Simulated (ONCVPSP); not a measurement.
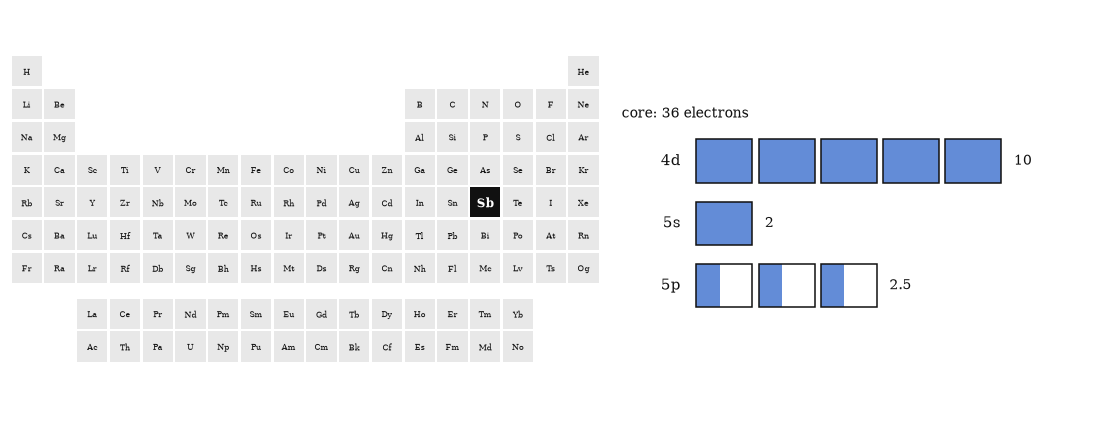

Left, the place of antimony in the periodic table; right, the valence shells of the reference configuration: a box for each of the 2l + 1 orbitals, shaded by the share of the shell that is filled, with the electron count at the right.

# Run report: Sb, pseudopotential generation (part 1 of 2)

- system: antimony (Sb, Z = 51), core [Kr], reference valence 4d10 5s2 5p2.5 (an ion of charge +0.5), valence charge 15.
- method: ONCV potential, PBE, fully relativistic, made with ONCVPSP 4.0.1

**Input**
```
# ATOM AND REFERENCE CONFIGURATION
# atsym  z   nc   nv     iexc    psfile
  Sb 51.00    8    3        4      upf
#
#   n    l    f
    1    0    2.00
    2    0    2.00
    2    1    6.00
    3    0    2.00
    3    1    6.00
    3    2   10.00
    4    0    2.00
    4    1    6.00
    4    2   10.00
    5    0    2.00
    5    1    2.50
#
# PSEUDOPOTENTIAL AND OPTIMIZATION
# lmax
    2
#
#   l,   rc,      ep,       ncon, nbas, qcut
    0    2.00    0.00    5    9    2.90
    1    2.35    0.00    3    6    4.00
    2    1.50    0.00    4    8    9.90
#
# LOCAL POTENTIAL
# lloc, lpopt,  rc(5),   dvloc0
    4    5    1.20    0.00
#
# VANDERBILT-KLEINMAN-BYLANDER PROJECTORs
# l, nproj, debl
    0    2    2.20
    1    2    1.10
    2    3    1.30
#
# MODEL CORE CHARGE
# icmod, fcfact, rcfact
    3    2.75    1.05
#
# LOG DERIVATIVE ANALYSIS
# epsh1, epsh2, depsh
   -3.00    5.00    0.02
#
# OUTPUT GRID
# rlmax, drl
    6.00    0.01
#
# TEST CONFIGURATIONS
# ncnf
    4
# nvcnf
#   n    l    f
    3
    4    2   10.00
    5    0    2.00
    5    1    3.00
#
    3
    4    2   10.00
    5    0    2.00
    5    1    2.00
#
    3
    4    2   10.00
    5    0    2.00
    5    1    1.00
#
    3
    4    2   10.00
    5    0    1.00
    5    1    3.00
#
```

Hardware: 1 CPU thread, shared host.

Run as:
```bash
oncvpspr.x < Sb.dat > Sb.out
```

**Output (extracts)**
```
ONCVPSP  (Optimized Norm-Conservinng Vanderbilt PSeudopotential)
relativistic version 4.0.1

#   n    l    f        energy (Ha)
    1    0    2.00    -1.1131067D+03
    2    0    2.00    -1.6945542D+02
    2    1    6.00    -1.4928187D+02    -1.5853600D+02
    3    0    2.00    -3.3344034D+01
    3    1    6.00    -2.7174483D+01    -2.8882074D+01
    3    2   10.00    -1.8943952D+01    -1.9298805D+01
    4    0    2.00    -5.6142315D+00
    4    1    6.00    -3.7901394D+00    -4.1057195D+00
    4    2   10.00    -1.3609471D+00    -1.4066639D+00
    5    0    2.00    -6.0920242D-01
    5    1    2.50    -2.9635440D-01    -3.2103040D-01

Reference configufation results
  iterations    26
  all-electron total energy (Ha)   -6.48337683D+03

Begin loop to  construct optimized pseudo wave functions
and semi-local pseudopoentials for all angular momenta

   Wellstate for l =  0  n =  7 kap= -1
     eigenvalue =   1.5908
     asymptotic potential =   2.0908
     half-point radius =  4.1890

Calculating optimized projector #   1

 for l=   0

    Fraction of norm inside rc  0.440543
    Optimizing pswf for qcut=   2.91 a_B^-1,  ecut=   4.23 Ha
    Residual kinetic energy error=  1.49D-02 Ha

    Energy error per electron        Cutoff
         Ha          eV             Ha
         0.01000     0.27211        4.82
         0.00100     0.02721       24.76
         0.00010     0.00272       50.41
         0.00001     0.00027       57.88

Calculating optimized projector #   2

 for l=   0

    Fraction of norm inside rc  0.099887
    Optimizing pswf for qcut=   2.91 a_B^-1,  ecut=   4.23 Ha
    Residual kinetic energy error=  7.35D-02 Ha

    Energy error per electron        Cutoff
         Ha          eV             Ha
         0.01000     0.27211        6.60
         0.00100     0.02721       25.32
         0.00010     0.00272       66.53
         0.00001     0.00027       76.89

   Wellstate for l =  1  n =  6 kap= -2
     eigenvalue =   0.8036
     asymptotic potential =   1.3036
     half-point radius =  3.8443

Calculating optimized projector #   1

 for l=   1

    Fraction of norm inside rc  0.366795
    Optimizing pswf for qcut=   4.00 a_B^-1,  ecut=   8.01 Ha
    Residual kinetic energy error=  5.54D-05 Ha

    Energy error per electron        Cutoff
         Ha          eV             Ha
         0.01000     0.27211        1.82
         0.00100     0.02721        5.64
         0.00010     0.00272        7.53
         0.00001     0.00027       18.78

Calculating optimized projector #   2

 for l=   1

    Fraction of norm inside rc  0.249639
    Optimizing pswf for qcut=   4.00 a_B^-1,  ecut=   8.01 Ha
    Residual kinetic energy error=  1.78D-04 Ha

    Energy error per electron        Cutoff
         Ha          eV             Ha
         0.01000     0.27211        4.93
         0.00100     0.02721        6.78
         0.00010     0.00272        9.23
         0.00001     0.00027       22.32

   Wellstate for l =  1  n =  6 kap=  1
     eigenvalue =   0.7790

Calculating optimized projector #   1

 for l=   1

    Fraction of norm inside rc  0.410856
    Optimizing pswf for qcut=   4.00 a_B^-1,  ecut=   8.01 Ha
    Residual kinetic energy error=  7.08D-05 Ha

    Energy error per electron        Cutoff
         Ha          eV             Ha
         0.01000     0.27211        1.82
         0.00100     0.02721        5.70
         0.00010     0.00272        7.71
         0.00001     0.00027       19.95

Calculating optimized projector #   2

 for l=   1

    Fraction of norm inside rc  0.249870
    Optimizing pswf for qcut=   4.00 a_B^-1,  ecut=   8.01 Ha
    Residual kinetic energy error=  2.42D-04 Ha

    Energy error per electron        Cutoff
         Ha          eV             Ha
         0.01000     0.27211        4.90
         0.00100     0.02721        6.90
         0.00010     0.00272        9.82
         0.00001     0.00027       22.26

WARNING wellstate: negative energy specified for n= 5 l=  2
WARNING scattering state with energy  0.25000000
WARNING will be used for the first projector

   Wellstate for l =  2  n =  5 kap= -3
     eigenvalue =   0.2500
     asymptotic potential =   0.7500
     half-point radius =  4.0688

   Wellstate for l =  2  n =  6 kap= -3
     eigenvalue =   1.5500
     asymptotic potential =   2.0500
     half-point radius =  3.7002

Calculating optimized projector #   1

 for l=   2

    Fraction of norm inside rc  0.868900
    Optimizing pswf for qcut=   9.89 a_B^-1,  ecut=  48.94 Ha
    Residual kinetic energy error=  5.43D-06 Ha

    Energy error per electron        Cutoff
         Ha          eV             Ha
         0.01000     0.27211       31.67
         0.00100     0.02721       38.12
         0.00010     0.00272       43.16
         0.00001     0.00027       48.11

Calculating optimized projector #   2

 for l=   2

    Fraction of norm inside rc  0.052898
    Optimizing pswf for qcut=   9.89 a_B^-1,  ecut=  48.94 Ha
    Residual kinetic energy error=  2.03D-06 Ha

    Energy error per electron        Cutoff
         Ha          eV             Ha
         0.01000     0.27211       25.73
         0.00100     0.02721       34.08
         0.00010     0.00272       40.74
         0.00001     0.00027       45.84

Calculating optimized projector #   3

 for l=   2

    Fraction of norm inside rc  0.064403
    Optimizing pswf for qcut=   9.89 a_B^-1,  ecut=  48.94 Ha
    Residual kinetic energy error=  6.59D-06 Ha

    Energy error per electron        Cutoff
         Ha          eV             Ha
         0.01000     0.27211       28.31
         0.00100     0.02721       36.58
         0.00010     0.00272       42.93
         0.00001     0.00027       48.10

   Wellstate for l =  2  n =  5 kap=  2
     eigenvalue =  -0.1067

   Wellstate for l =  2  n =  6 kap=  2
     eigenvalue =   1.5451

Calculating optimized projector #   1

 for l=   2

    Fraction of norm inside rc  0.876134
    Optimizing pswf for qcut=   9.89 a_B^-1,  ecut=  48.94 Ha
    Residual kinetic energy error=  6.05D-06 Ha

    Energy error per electron        Cutoff
         Ha          eV             Ha
         0.01000     0.27211       31.98
         0.00100     0.02721       38.36
         0.00010     0.00272       43.36
         0.00001     0.00027       48.35

Calculating optimized projector #   2

 for l=   2

    Fraction of norm inside rc  0.051962
    Optimizing pswf for qcut=   9.89 a_B^-1,  ecut=  48.94 Ha
    Residual kinetic energy error=  2.31D-06 Ha

    Energy error per electron        Cutoff
         Ha          eV             Ha
         0.01000     0.27211       26.00
         0.00100     0.02721       34.36
         0.00010     0.00272       40.95
         0.00001     0.00027       46.08

Calculating optimized projector #   3

 for l=   2

    Fraction of norm inside rc  0.065239
    Optimizing pswf for qcut=   9.89 a_B^-1,  ecut=  48.94 Ha
    Residual kinetic energy error=  7.53D-06 Ha

    Energy error per electron        Cutoff
         Ha          eV             Ha
         0.01000     0.27211       28.62
         0.00100     0.02721       36.87
         0.00010     0.00272       43.21
         0.00001     0.00027       48.38

Construct Vanderbilt / Kleinmman-Bylander projectors

B matrix Hermiticity error, ll=  0  kap= -1
   1   2   -1.5515D-04

  Orthonormal projector coefficients  1.1033E+01  1.5159E+00

B matrix Hermiticity error, ll=  1  kap= -2
   1   2    7.1087D-05

  Orthonormal projector coefficients  6.0173E+00  4.5611E-01

B matrix Hermiticity error, ll=  1  kap=  1
   1   2    7.4908D-05

  Orthonormal projector coefficients  6.2368E+00  5.0110E-01

B matrix Hermiticity error, ll=  2  kap= -3
   1   2    1.9556D-04
   1   3   -3.7529D-04
   2   3    5.8898D-05

  Orthonormal projector coefficients -1.0136E+01 -1.5285E+00 -5.1646E-01

B matrix Hermiticity error, ll=  2  kap=  2
   1   2    2.0144D-04
   1   3   -3.8408D-04
   2   3    5.8852D-05

  Orthonormal projector coefficients -6.5501E+00 -1.6638E+00 -5.5645E-01

 Orthonormal scalar projector coefficients, l =  1
  6.0864E+00  4.7283E-01  2.0788E-03  2.9381E-04

 Orthonormal spin-orbit projector coefficients, l =  1
 -3.1886E-01  1.2890E-01  2.1560E-02 -7.9341E-03

 Orthonormal scalar projector coefficients, l =  2
 -8.6927E+00 -1.5824E+00 -5.3422E-01 -7.2758E-03 -7.1773E-05 -5.7042E-07

 Orthonormal spin-orbit projector coefficients, l =  2
 -1.4685E+00  6.9073E-02  2.8924E-02  8.3460E-03 -2.0271E-03 -1.3066E-05

Model core correction analysis
  based on d2Exc/dn_idn_j

d2excae - all-electron derivatives

   -1.958264D-02   -5.404692D-03   -2.719719D-03
   -5.404524D-03   -2.094670D-02   -1.746829D-02
   -2.719644D-03   -1.746798D-02   -1.896435D-02

d2excps - pseudofunction derivatives with no core correction

   -3.742900D-02   -7.865564D-03   -3.751159D-03
   -7.865074D-03   -2.735046D-02   -2.269240D-02
   -3.750932D-03   -2.269147D-02   -2.457369D-02

rms 2nd derivative error    7.147487E-03

rmatch, rhocmatch    0.8413   17.3430

Teter function model core charge with specified parameters

d2excps - pseudofunction derivatives with core correction

   -3.411398D-02   -7.805990D-03   -3.742083D-03
   -7.805505D-03   -2.734949D-02   -2.269242D-02
   -3.741860D-03   -2.269149D-02   -2.457374D-02

rms 2nd derivative error    6.252275E-03

Pseudoatom total energy  -80.292282

Diagnostic tests using Vanderbilt-Kleinman-Bylander pseudopotentials
  relativistic with J = L +/- 1/2 projectors

   l  kap   rcore       rmatch      e in        delta e    norm test   slope test

   0  -1   2.0029607   2.0637749  -0.6092024  -0.0000024   1.0000534   1.0000738
   0  -1   2.0029607   2.0637749   1.5907976   0.0000029   1.0002520   1.0002520

   1  -2   2.3540620   2.4255364  -0.2963544   0.0000089   1.0000262   1.0004978
   1   1   2.3540620   2.4255364  -0.3210304   0.0000141   1.0000338   1.0002783
   1  -2   2.3540620   2.4255364   0.8036456   0.0000166   1.0000759   1.0000759
   1   1   2.3540620   2.4255364   0.7730797  -0.0001954   1.0549889   1.0549889

   2  -3   1.5030359   1.5486713  -1.3609471  -0.0000229   1.0001773   1.0002016
   2   2   1.5030359   1.5486713  -1.4066639  -0.0000104   1.0001953   1.0001911
   2  -3   1.5030359   1.5486713   0.2500000  -0.0000356   1.0003905   1.0003905
   2   2   1.5030359   1.5486713   0.2450729  -0.0000172   1.0003774   1.0003774
   2  -3   1.5030359   1.5486713   1.5500000  -0.0000988   1.0004190   1.0004190
   2   2   1.5030359   1.5486713   1.5437944  -0.0000212   1.0003867   1.0003867

Diagnostic tests using Vanderbilt-Kleinman-Bylander pseudopotentials
  relativistic with scalar and spin-orbit non-local projectors

   l  kap   rcore       rmatch      e in        delta e    norm test   slope test

   0  -1   2.0029607   2.0637749  -0.6092024  -0.0000024   1.0000534   1.0000738
   0  -1   2.0029607   2.0637749   1.5907976   0.0000029   1.0002520   1.0002520

   1  -2   2.3540620   2.4255364  -0.2963544  -0.0001940   0.9997762   0.9917566
   1   1   2.3540620   2.4255364  -0.3210304  -0.0001999   0.9998207   0.9959791
   1  -2   2.3540620   2.4255364   0.8036456  -0.0001205   0.9998974   0.9998974
   1   1   2.3540620   2.4255364   0.7730797  -0.0003338   1.0632067   1.0632067

   2  -3   1.5030359   1.5486713  -1.3609471   0.0002475   1.0001240   1.0002933
   2   2   1.5030359   1.5486713  -1.4066639   0.0002597   1.0001404   1.0002748
   2  -3   1.5030359   1.5486713   0.2500000   0.0002216   1.0004376   1.0004376
   2   2   1.5030359   1.5486713   0.2450729   0.0002340   1.0004260   1.0004260
   2  -3   1.5030359   1.5486713   1.5500000   0.0000396   1.0004551   1.0004551
   2   2   1.5030359   1.5486713   1.5437944   0.0001109   1.0004224   1.0004224

Ghost test for J = L + 1/2

 Testing for bound ghosts
   n   l    E NL Schr. Eq   E Basis Diag.   E Cutoff

       0                       -2.925383     86.58  WARNING - GHOST(-)
   1   0       -0.609205       -0.608078     86.58

   2   1       -0.296346       -0.293759     27.65

   3   2       -1.360970       -1.360907    196.72

 Testing for highly-localized positive-energy ghosts
       l    <radius>/rc     E Basis Diag.   E Cutoff

       1        0.252428        0.419962     27.65  WARNING - GHOST(+)

Ghost test for J = L - 1/2

 Testing for bound ghosts
   n   l    E NL Schr. Eq   E Basis Diag.   E Cutoff

       0                       -2.925383     86.58  WARNING - GHOST(-)
   1   0       -0.609205       -0.608078     86.58

   2   1       -0.321016       -0.319137     27.65

   3   2       -1.406674       -1.406622    196.72

 Testing for highly-localized positive-energy ghosts
       l    <radius>/rc     E Basis Diag.   E Cutoff

       1        0.249095        0.775548     27.65  WARNING - GHOST(+)

Test configuration 0

   n   l kap    f        eae           eps        diff
   1   0  -1  2.0000-1113.10667722
   2   0  -1  2.0000 -169.45542063
   2   1  -2  4.0000 -149.28187249
   2   1   1  2.0000 -158.53599923
   3   0  -1  2.0000  -33.34403358
   3   1  -2  4.0000  -27.17448279
   3   1   1  2.0000  -28.88207439
   3   2  -3  6.0000  -18.94395247
   3   2   2  4.0000  -19.29880480
   4   0  -1  2.0000   -5.61423151
   4   1  -2  4.0000   -3.79013938
   4   1   1  2.0000   -4.10571950
   4   2  -3  6.0000   -1.36094710   -1.36097000   -2.29E-05
   4   2   2  4.0000   -1.40666390   -1.40667428   -1.04E-05
   5   0  -1  2.0000   -0.60920242   -0.60920480   -2.38E-06
   5   1  -2  1.6667   -0.29635440   -0.29634553    8.87E-06
   5   1   1  0.8333   -0.32103040   -0.32101627    1.41E-05

    Total energies and differences
      AE_ref= -6.48337683E+03  AE_tst= -6.48337683E+03  dif=  0.00E+00
      PS_ref= -8.02922819E+01  PS_tst= -8.02922819E+01  dif= -7.11E-14
      PSP excitation error=  7.11E-14
```

(Continued in part 2.) Outcome of the run: generated, with a ghost state.

Run time: the ONCVPSP run behind this took 7.4 s of wall time on one thread (processor not recorded).
